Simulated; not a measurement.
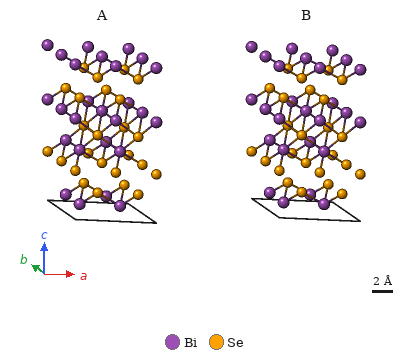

Two geometries of a slab of composition Bi₄Se₅ (cut from the R-3m phase), drawn at one scale. One is the start of a relaxation, the other its converged end. Style: ball-and-stick. Shown: the 2 × 2 repeat of the cell, outlined in the plane, without the vacuum, slightly off an axis.

These are results of DFT PBE+D3(BJ), scalar-relativistic, plane waves, PAW, not measurements. (plane-wave cutoff 420 eV; k-point mesh 9 × 9 × 1; occupations gaussian; smearing width 0.05 eV; no spin polarisation; dipole correction; atoms relaxed in a fixed cell; force threshold 0.02 eV/Å; at most 60 steps)

Which geometry has the lower energy?

Structure B is the relaxed one. The slab is the (0 0 1) face of Bi2Se3. After 3 geometry steps the energy has fallen by 68.2 meV per cell of the calculation. The largest force component goes from 0.52 to 0.0094 eV/Å. The largest moves relative to the structure's centre, 0.18 Å, are those of Bi atoms. By element the largest moves are Bi 0.18 Å, Se 0.07 Å. The cell doesn't change. Near-neighbour distances that change, for instance: Bi–Se 2.863 → 2.802 Å, Bi–Se 3.069 → 3.062 Å, Bi–Se 2.863 → 2.867 Å. Bond angles that change, for instance: Bi–Se–Bi 92.7° → 95.3°, Se–Bi–Se 92.7° → 95.3°. The run took 68 s on 4 threads of AMD EPYC 7R13 Processor (Zen 3), with other jobs on the host, peak memory 1.4 GiB.
